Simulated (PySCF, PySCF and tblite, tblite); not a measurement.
**C₄H₉BF₂O: a path driven as rotation about a bond, and NMR exchange**

How fast is rotation about a bond in C₄H₉BF₂O (`CCCBOC(F)F`), and when do the exchanging lines merge?

Computed with tblite 0.8.0 (tight binding) and PySCF 2.14.0 (DFT, with response routines of our own); each step states its level. Atoms count from 0 throughout.

## 1. The molecule as given

17 atoms, charge 0, multiplicity 1; geometry from: force field or distance geometry start.

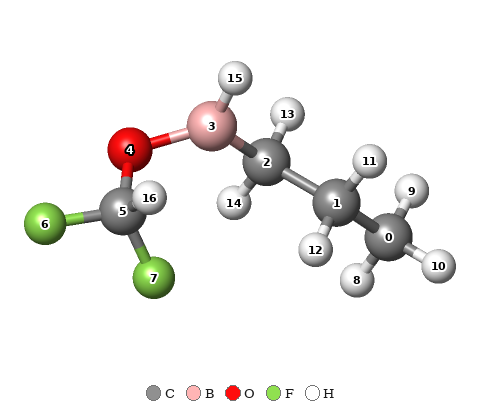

The starting geometry (carbon grey, boron pink, oxygen red, fluorine green, hydrogen white), atoms numbered.

## 2. GFN2-xTB relaxation, start minimum

Job settings and geometry (Å):

```
{"job": {"xc": "GFN2-xTB", "basis": "xTB", "kind": "relax"}, "charge": 0, "multiplicity": 1}
C     -2.489800    -0.694500    -0.033900
C     -1.242700     0.045800    -0.492300
C     -0.326600     0.363400     0.714900
B      0.982900     1.135100     0.229600
O      2.313900     0.559600     0.528100
C      2.730800    -0.211800    -0.583800
F      4.064400    -0.543500    -0.403800
F      2.005800    -1.378400    -0.659200
H     -2.226900    -1.652500     0.464100
H     -3.084100    -0.062700     0.677900
H     -3.137000    -0.915900    -0.917600
H     -1.539600     0.977200    -0.997500
H     -0.695800    -0.600300    -1.197000
H     -0.873600     1.018600     1.426300
H     -0.046600    -0.561600     1.233900
H      0.892200     2.180600    -0.281400
H      2.665700     0.353000    -1.540100
```

Launch:

```
> OMP_NUM_THREADS=1 python ens_run.py task.json out
```

This one command runs the whole study; its stages follow in the order run.

The log of the run:

```text
step      E/eV     max force
  0    -760.03095    3.062
  1    -760.29081    1.474
  2    -760.37755    0.756
  3    -760.39674    0.358
  4    -760.41398    0.364
  5    -760.42367    0.273
  6    -760.43617    0.247
  7    -760.44551    0.223
  8    -760.45326    0.276
  9    -760.45936    0.225
 10    -760.46595    0.205
 11    -760.47425    0.278
 12    -760.48484    0.326
 13    -760.49592    0.354
 14    -760.50577    0.284
 15    -760.51556    0.269
 16    -760.52580    0.317
 17    -760.53444    0.256
 18    -760.54146    0.221
 19    -760.54927    0.220
 20    -760.56168    0.313
 21    -760.58366    0.474
 22    -760.60934    0.636
 23    -760.56963    0.980
 24    -760.65818    0.573
 25    -760.68793    0.552
 26    -760.75325    0.686
 27    -760.77943    0.449
 28    -760.79732    0.407
 29    -760.83340    0.412
 30    -760.85340    0.406
 31    -760.88184    0.387
 32    -760.89445    0.316
 33    -760.90467    0.280
 34    -760.91250    0.387
 35    -760.91937    0.210
 36    -760.92539    0.160
 37    -760.92980    0.180
 38    -760.93411    0.204
 39    -760.93791    0.167
 40    -760.94122    0.166
 41    -760.94412    0.144
 42    -760.94685    0.154
 43    -760.94941    0.106
 44    -760.95163    0.092
 45    -760.95363    0.103
 46    -760.95548    0.123
 47    -760.95706    0.103
 48    -760.95839    0.097
 49    -760.95976    0.103
 50    -760.96147    0.106
 51    -760.96346    0.115
 52    -760.96527    0.115
 53    -760.96658    0.107
 54    -760.96777    0.094
 55    -760.96935    0.114
 56    -760.97154    0.135
 57    -760.97436    0.135
 58    -760.97770    0.147
 59    -760.98140    0.159
 60    -760.98504    0.135
 61    -760.98801    0.116
 62    -760.98962    0.127
 63    -760.99034    0.177
 64    -760.99185    0.090
 65    -760.99300    0.063
 66    -760.99441    0.064
 67    -760.99535    0.068
 68    -760.99588    0.056
 69    -760.99617    0.037
 70    -760.99643    0.030
 71    -760.99668    0.035
 72    -760.99689    0.037
 73    -760.99705    0.039
 74    -760.99722    0.036
 75    -760.99746    0.037
 76    -760.99779    0.061
 77    -760.99824    0.073
 78    -760.99874    0.058
 79    -760.99921    0.053
 80    -760.99956    0.043
 81    -760.99987    0.044
 82    -761.00025    0.063
 83    -761.00073    0.070
 84    -761.00127    0.057
 85    -761.00186    0.059
 86    -761.00251    0.056
 87    -761.00330    0.055
 88    -761.00420    0.055
 89    -761.00511    0.076
 90    -761.00604    0.077
 91    -761.00715    0.082
 92    -761.00821    0.071
 93    -761.00898    0.071
 94    -761.00963    0.074
 95    -761.01009    0.055
 96    -761.01040    0.034
 97    -761.01061    0.031
 98    -761.01074    0.034
 99    -761.01086    0.031
100    -761.01101    0.030
101    -761.01116    0.028
102    -761.01134    0.030
103    -761.01154    0.032
104    -761.01175    0.036
105    -761.01192    0.034
106    -761.01207    0.027
107    -761.01223    0.036
108    -761.01249    0.049
109    -761.01286    0.062
110    -761.01335    0.071
111    -761.01387    0.070
112    -761.01434    0.076
113    -761.01478    0.062
114    -761.01521    0.051
115    -761.01567    0.038
116    -761.01579    0.033
117    -761.01593    0.023
118    -761.01600    0.020
119    -761.01606    0.016
120    -761.01610    0.017
121    -761.01615    0.021
122    -761.01621    0.024
123    -761.01630    0.026
124    -761.01643    0.033
125    -761.01660    0.039
126    -761.01685    0.046
127    -761.01718    0.053
128    -761.01762    0.053
129    -761.01815    0.054
130    -761.01874    0.056
131    -761.01922    0.109
132    -761.01947    0.192
133    -761.02059    0.079
134    -761.02125    0.058
135    -761.02257    0.068
136    -761.02307    0.066
137    -761.02406    0.062
138    -761.02455    0.052
139    -761.02494    0.087
140    -761.02539    0.038
141    -761.02568    0.037
142    -761.02591    0.032
143    -761.02604    0.039
144    -761.02617    0.033
145    -761.02627    0.025
146    -761.02639    0.031
147    -761.02654    0.039
148    -761.02667    0.030
149    -761.02679    0.025
150    -761.02688    0.025
151    -761.02697    0.026
152    -761.02708    0.021
153    -761.02716    0.023
154    -761.02722    0.019
155    -761.02728    0.021
156    -761.02735    0.020
157    -761.02742    0.030
158    -761.02747    0.025
159    -761.02752    0.032
160    -761.02758    0.021
161    -761.02766    0.019
162    -761.02773    0.017
163    -761.02782    0.020
164    -761.02794    0.021
165    -761.02797    0.068
166    -761.02818    0.025
167    -761.02828    0.018
168    -761.02830    0.079
169    -761.02839    0.014
170    -761.02842    0.016
171    -761.02848    0.044
172    -761.02853    0.017
173    -761.02861    0.010
174    -761.02870    0.015
175    -761.02877    0.025
176    -761.02885    0.015
177    -761.02876    0.088
178    -761.02894    0.015
179    -761.02898    0.015
180    -761.02904    0.063
181    -761.02912    0.014
182    -761.02916    0.013
183    -761.02922    0.040
184    -761.02927    0.014
185    -761.02931    0.012
186    -761.02940    0.022
187    -761.02943    0.018
188    -761.02949    0.028
189    -761.02956    0.019
190    -761.02961    0.038
191    -761.02966    0.018
192    -761.02971    0.018
193    -761.02978    0.032
194    -761.02983    0.041
195    -761.02990    0.032
196    -761.02995    0.046
197    -761.03003    0.024
198    -761.03013    0.039
199    -761.03029    0.061
200    -761.03042    0.028
201    -761.03072    0.080
202    -761.03093    0.152
203    -761.03145    0.038
204    -761.03188    0.043
205    -761.02977    0.338
206    -761.03245    0.051
207    -761.03278    0.041
208    -761.03254    0.247
209    -761.03357    0.056
210    -761.03400    0.072
211    -761.03309    0.331
212    -761.03511    0.061
213    -761.03573    0.068
214    -761.03544    0.331
215    -761.03719    0.066
216    -761.03790    0.075
217    -761.03705    0.387
218    -761.03930    0.073
219    -761.03997    0.088
220    -761.03884    0.373
221    -761.04137    0.093
222    -761.04207    0.089
223    -761.04103    0.363
224    -761.04370    0.068
225    -761.04455    0.069
226    -761.04508    0.320
227    -761.04724    0.062
228    -761.04841    0.066
229    -761.04894    0.302
230    -761.05143    0.071
231    -761.05245    0.072
232    -761.05283    0.232
233    -761.05450    0.052
234    -761.05507    0.043
235    -761.05574    0.107
236    -761.05627    0.043
237    -761.05669    0.043
238    -761.05754    0.059
239    -761.05823    0.062
240    -761.05905    0.061
241    -761.05984    0.061
242    -761.06063    0.054
243    -761.06117    0.052
244    -761.06166    0.041
245    -761.06201    0.048
246    -761.06221    0.078
247    -761.06261    0.043
248    -761.06313    0.040
249    -761.06381    0.035
250    -761.06439    0.054
251    -761.06484    0.055
252    -761.06563    0.053
253    -761.06612    0.060
254    -761.06676    0.142
255    -761.06674    0.150
256    -761.06810    0.170
257    -761.06889    0.117
258    -761.06991    0.104
259    -761.07126    0.191
260    -761.07205    0.118
261    -761.07323    0.064
262    -761.07391    0.150
263    -761.07486    0.086
264    -761.07597    0.061
265    -761.07698    0.061
266    -761.07760    0.064
267    -761.07850    0.081
268    -761.07972    0.074
269    -761.08059    0.068
270    -761.08157    0.063
271    -761.08223    0.060
272    -761.08331    0.061
273    -761.08402    0.069
274    -761.08497    0.066
275    -761.08578    0.076
276    -761.08645    0.136
277    -761.08759    0.081
278    -761.08885    0.081
279    -761.09026    0.072
280    -761.09130    0.074
281    -761.09264    0.093
282    -761.09361    0.068
283    -761.09423    0.059
284    -761.09473    0.060
285    -761.09523    0.039
286    -761.09564    0.030
287    -761.09582    0.024
288    -761.09594    0.027
289    -761.09606    0.039
290    -761.09618    0.041
291    -761.09630    0.024
292    -761.09639    0.021
293    -761.09649    0.022
294    -761.09660    0.032
295    -761.09672    0.029
296    -761.09686    0.023
297    -761.09697    0.027
298    -761.09708    0.043
299    -761.09719    0.048
300    -761.09731    0.035
301    -761.09740    0.021
302    -761.09744    0.013
303    -761.09747    0.015
304    -761.09751    0.021
305    -761.09756    0.027
306    -761.09761    0.028
307    -761.09768    0.027
308    -761.09775    0.028
309    -761.09782    0.021
310    -761.09788    0.018
311    -761.09794    0.017
312    -761.09800    0.022
313    -761.09810    0.029
314    -761.09822    0.030
315    -761.09834    0.021
316    -761.09843    0.022
317    -761.09849    0.021
318    -761.09856    0.020
319    -761.09864    0.025
320    -761.09872    0.026
321    -761.09879    0.023
322    -761.09885    0.021
323    -761.09892    0.022
324    -761.09901    0.022
325    -761.09911    0.025
326    -761.09923    0.031
327    -761.09936    0.036
328    -761.09955    0.039
329    -761.09980    0.050
330    -761.10017    0.053
331    -761.10055    0.065
332    -761.10112    0.054
333    -761.10154    0.070
334    -761.10198    0.125
335    -761.10207    0.154
336    -761.10367    0.104
337    -761.10426    0.064
338    -761.10519    0.090
339    -761.10615    0.096
340    -761.10694    0.148
341    -761.10800    0.065
342    -761.10889    0.044
343    -761.10975    0.124
344    -761.11049    0.045
345    -761.11080    0.052
346    -761.11120    0.090
347    -761.11151    0.052
348    -761.11180    0.030
349    -761.11192    0.033
350    -761.11215    0.047
351    -761.11240    0.053
352    -761.11282    0.052
353    -761.11338    0.069
354    -761.11369    0.060
355    -761.11408    0.077
356    -761.11446    0.057
357    -761.11504    0.054
358    -761.11533    0.041
359    -761.11569    0.051
360    -761.11612    0.055
361    -761.11624    0.049
362    -761.11658    0.055
363    -761.11682    0.041
364    -761.11702    0.029
365    -761.11716    0.029
366    -761.11733    0.024
367    -761.11742    0.028
368    -761.11746    0.022
369    -761.11752    0.025
370    -761.11759    0.030
371    -761.11764    0.022
372    -761.11767    0.017
373    -761.11770    0.013
374    -761.11773    0.012
375    -761.11776    0.010
376    -761.11779    0.012
377    -761.11781    0.011
378    -761.11783    0.012
379    -761.11785    0.014
380    -761.11789    0.015
381    -761.11793    0.019
382    -761.11798    0.016
383    -761.11802    0.013
384    -761.11806    0.013
385    -761.11809    0.013
386    -761.11812    0.012
387    -761.11814    0.011
388    -761.11816    0.010
389    -761.11818    0.008
390    -761.11820    0.008
391    -761.11821    0.008
392    -761.11822    0.005
393    -761.11822    0.005
394    -761.11823    0.004
395    -761.11823    0.005
396    -761.11824    0.005
397    -761.11824    0.004
398    -761.11824    0.004
399    -761.11825    0.005
400    -761.11825    0.007
401    -761.11825    0.005
402    -761.11826    0.004
403    -761.11826    0.004
404    -761.11826    0.002
```

Gain 1.087 eV; displacement 1.39 Å root mean square.

## 3. Relaxed scan, rotation

Job settings and geometry (Å):

```
{"job": {"xc": "GFN2-xTB", "basis": "xTB", "coordinate": [["t", [2, 3, 4, 5], 0.5], ["t", [15, 3, 4, 5], 0.5]], "kind": "drive"}, "charge": 0, "multiplicity": 1}
C     -2.904145    -0.207712     0.307961
C     -1.609429    -0.274416    -0.493713
C     -0.379820    -0.030613     0.388654
B      1.010499    -0.149035    -0.347675
O      2.030083     0.598921     0.169554
C      3.280577     0.578926    -0.311094
F      3.827642    -0.659395    -0.252271
F      3.330768     0.928521    -1.618827
H     -2.908446    -0.963597     1.090354
H     -3.014245     0.768631     0.774883
H     -3.763229    -0.377392    -0.336940
H     -1.636909     0.474576    -1.287197
H     -1.525023    -1.253482    -0.968183
H     -0.479302     0.936086     0.885926
H     -0.389692    -0.775982     1.191222
H      1.188720    -0.848899    -1.275330
H      3.934955     1.266891     0.250531
```

The log of the run:

```text
point  coordinate     E/eV
  0    102.900     -761.09305
  1    117.600     -761.02375
  2    132.300     -760.91721
  3    147.500     -760.81344
  4    162.800     -760.72673
  5    178.400     -760.70579
  6    193.800     -760.73708
  7    209.200     -760.81828
  8    224.300     -760.92700
  9    239.200     -761.03447
 10    253.800     -761.11505
 11    268.300     -761.13962
```

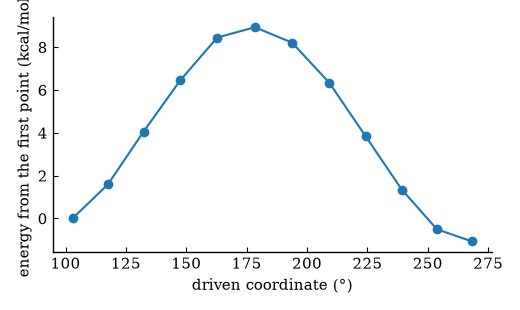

Energy along the scan.

## 4. Nudged elastic band, leg 1

The job, as its differences from that of step 3:

```diff
@@ -1,2 +1,2 @@
-{"job": {"xc": "GFN2-xTB", "basis": "xTB", "coordinate": [["t", [2, 3, 4, 5], 0.5], ["t", [15, 3, 4, 5], 0.5]], "kind": "drive"}, "charge": 0, "multiplicity": 1}
+{"job": {"xc": "GFN2-xTB", "basis": "xTB", "kind": "neb"}, "charge": 0, "multiplicity": 1}
 C     -2.904145    -0.207712     0.307961
```

The log of the run:

```text
image   E - E0 / eV
  0       0.0000
  1       0.0288
  2       0.1135
  3       0.4171
  4       0.0893
  5      -0.0209
  6      -0.0384
```

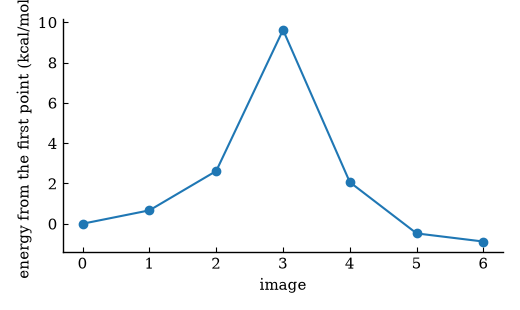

Energy along the band.

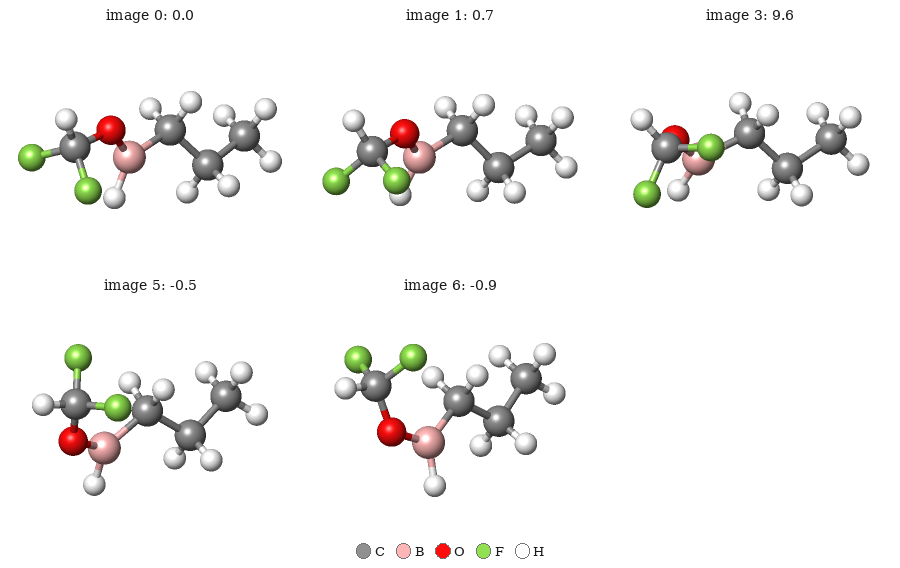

Images along the band, with energies in kcal/mol.

## 5. Saddle search, leg 1

Job settings and geometry (Å):

```
{"job": {"xc": "GFN2-xTB", "basis": "xTB", "kind": "saddle"}, "charge": 0, "multiplicity": 1}
C     -2.815219     0.020200     0.308969
C     -1.524942    -0.413307    -0.376900
C     -0.295575    -0.128702     0.495099
B      1.064439    -0.750422    -0.021643
O      2.219356    -0.089449     0.273562
C      3.120998     0.702713    -0.240090
F      3.692206     0.204304    -1.375646
F      2.573434     1.889428    -0.643140
H     -2.958428    -0.534129     1.234197
H     -2.785277     1.081234     0.546817
H     -3.671551    -0.162431    -0.335907
H     -1.420377     0.121306    -1.322758
H     -1.573333    -1.479524    -0.603339
H     -0.201283     0.951117     0.631573
H     -0.490806    -0.537873     1.492351
H      1.131633    -1.810830    -0.532405
H      3.934725     0.936363     0.469262
```

The log of the run:

```text
step      E/eV     max force
  0    -760.70118   0.0571
  1    -760.70423   0.1003
  2    -760.70551   0.1492
  3    -760.70770   0.1288
  4    -760.70720   0.2482
  5    -760.70982   0.0267
  6    -760.71109   0.0267
  7    -760.71246   0.0501
  8    -760.71374   0.0513
  9    -760.71433   0.1336
 10    -760.71444   0.0307
 11    -760.71513   0.0140
 12    -760.71589   0.0219
 13    -760.71656   0.0345
 14    -760.71709   0.0357
 15    -760.71659   0.1565
 16    -760.71747   0.0081
 17    -760.71774   0.0073
 18    -760.71805   0.0146
 19    -760.71831   0.0144
 20    -760.71848   0.0437
 21    -760.71847   0.0033
lowest wavenumbers (cm-1): -225.6 30.7 50.2 76.4 99.9 163.0
```

Point group C1; 1 imaginary mode, 226i cm⁻¹, carried by H15, O4, B3. It was not shown to link both ends.

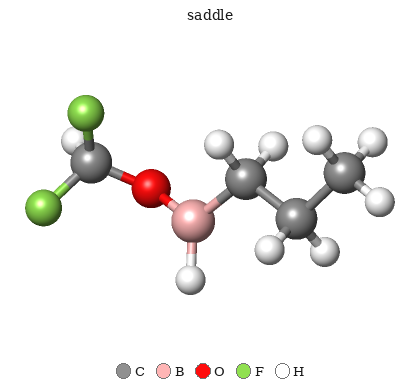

The saddle point.

## 6. Saddle search, leg 1

Job settings and geometry (Å):

```
{"job": {"xc": "GFN2-xTB", "basis": "xTB", "kind": "saddle"}, "charge": 0, "multiplicity": 1}
C     -2.791965     0.046183     0.258860
C     -1.507407    -0.478445    -0.371172
C     -0.281939    -0.133737     0.484009
B      1.080187    -0.750774    -0.020276
O      2.269489    -0.160929     0.339214
C      3.087008     0.714362    -0.184883
F      3.519896     0.346578    -1.425861
F      2.481621     1.923168    -0.396072
H     -2.968738    -0.435470     1.218404
H     -2.724707     1.119576     0.422057
H     -3.645166    -0.149396    -0.385951
H     -1.382132    -0.044719    -1.365100
H     -1.572252    -1.561228    -0.490641
H     -0.212648     0.952130     0.589705
H     -0.462746    -0.512926     1.496541
H      1.133534    -1.768341    -0.610125
H      3.977966     0.893968     0.441292
```

The log of the run:

```text
step      E/eV     max force
  0    -760.70579   0.0265
  1    -760.70882   0.0882
  2    -760.70762   0.0184
  3    -760.70894   0.0383
  4    -760.71007   0.0283
  5    -760.71081   0.1391
  6    -760.71082   0.0087
  7    -760.71168   0.0126
  8    -760.71249   0.0135
  9    -760.71327   0.0144
 10    -760.71398   0.0220
 11    -760.71468   0.0073
 12    -760.71549   0.0213
 13    -760.71504   0.0030
lowest wavenumbers (cm-1): -223.3 29.0 50.3 72.7 96.2 175.2
```

Point group C1; 1 imaginary mode, 223i cm⁻¹, carried by H15, O4, B3. It was not shown to link both ends.

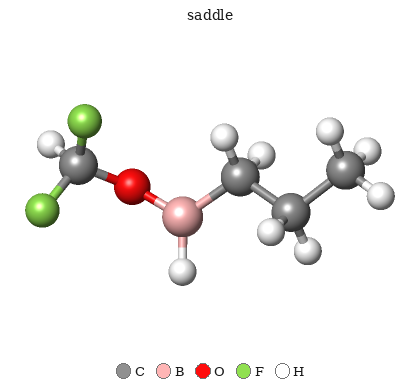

The saddle point.

## 7. Shieldings, start: PBE0/pcSseg-1

Job settings and geometry (Å):

```
{"job": {"kind": "nmr", "xc": "PBE0", "basis": "pcSseg-1", "pop": false}, "charge": 0, "multiplicity": 1}
C     -2.904145    -0.207712     0.307961
C     -1.609429    -0.274416    -0.493713
C     -0.379820    -0.030613     0.388654
B      1.010499    -0.149035    -0.347675
O      2.030083     0.598921     0.169554
C      3.280577     0.578926    -0.311094
F      3.827642    -0.659395    -0.252271
F      3.330768     0.928521    -1.618827
H     -2.908446    -0.963597     1.090354
H     -3.014245     0.768631     0.774883
H     -3.763229    -0.377392    -0.336940
H     -1.636909     0.474576    -1.287197
H     -1.525023    -1.253482    -0.968183
H     -0.479302     0.936086     0.885926
H     -0.389692    -0.775982     1.191222
H      1.188720    -0.848899    -1.275330
H      3.934955     1.266891     0.250531
```

The log of the run:

```text
coarse grid: 14272 points
cycle   1  E = -456.8992069874  dE =  9.732e-01  |g| = 9.112e-01  |ddm| = 3.397e+00
cycle   2  E = -456.7911329858  dE =  1.081e-01  |g| = 1.247e+00  |ddm| = 1.129e+00
cycle   3  E = -457.0481406720  dE = -2.570e-01  |g| = 5.241e-02  |ddm| = 6.431e-01
cycle   4  E = -457.0484844827  dE = -3.438e-04  |g| = 3.349e-02  |ddm| = 5.810e-02
cycle   5  E = -457.0487364265  dE = -2.519e-04  |g| = 5.933e-03  |ddm| = 2.730e-02
cycle   6  E = -457.0487421046  dE = -5.678e-06  |g| = 2.856e-03  |ddm| = 5.433e-03
final grid: 138808 points
cycle   7  E = -457.1164325463  dE = -4.417e-05  |g| = 1.120e-02  |ddm| = 2.409e-02
cycle   8  E = -457.1164104029  dE =  2.214e-05  |g| = 1.582e-02  |ddm| = 1.601e-02
cycle   9  E = -457.1164572065  dE = -4.680e-05  |g| = 1.331e-03  |ddm| = 9.521e-03
cycle  10  E = -457.1164575608  dE = -3.543e-07  |g| = 2.851e-04  |ddm| = 1.081e-03
cycle  11  E = -457.1164575732  dE = -1.246e-08  |g| = 1.010e-04  |ddm| = 2.167e-04
cycle  12  E = -457.1164575747  dE = -1.494e-09  |g| = 2.123e-05  |ddm| = 6.590e-05
cycle  13  E = -457.1164575748  dE = -8.151e-11  |g| = 6.056e-06  |ddm| = 1.726e-05
converged SCF energy = -457.1164575748

GIAO shielding tensors (ppm)
atom      isotropic    diamagn.    paramagn.     s11        s22        s33       span
  0 C      166.731     245.375     -78.644    153.654    159.641    186.898     33.244
  1 C      164.621     247.566     -82.945    156.090    167.284    170.490     14.399
  2 C      156.396     255.681     -99.285    139.648    152.781    176.759     37.111
  3 B       45.493     195.016    -149.523    -18.805     53.708    101.576    120.381
  4 O       96.324     396.282    -299.958    -41.177     65.342    264.807    305.984
  5 C       67.122     231.125    -164.003     54.548     71.338     75.479     20.930
  6 F      256.135     471.814    -215.679    162.442    251.184    354.777    192.335
  7 F      258.037     472.057    -214.021    163.039    257.530    353.541    190.502
  8 H       30.783      29.198       1.585     27.124     28.829     36.394      9.270
  9 H       30.766      29.318       1.448     26.790     29.028     36.479      9.689
 10 H       30.342      27.348       2.994     25.706     27.645     37.675     11.968
 11 H       30.356      32.087      -1.731     25.528     29.756     35.783     10.255
 12 H       30.001      31.935      -1.934     25.167     29.047     35.787     10.620
 13 H       30.624      34.771      -4.147     26.323     31.184     34.365      8.042
 14 H       30.951      33.881      -2.930     26.855     30.736     35.261      8.405
 15 H       25.678      32.338      -6.659     22.849     24.440     29.746      6.897
 16 H       24.949      23.882       1.067     22.007     22.933     29.906      7.899
```

Wall time 40 s (1 thread of AMD EPYC, shared host); peak memory 0.83 GiB.

In short: HOMO -8.74 eV, LUMO -0.57 eV; dipole 1.32 D.

(Continued in part 2 of 2.)
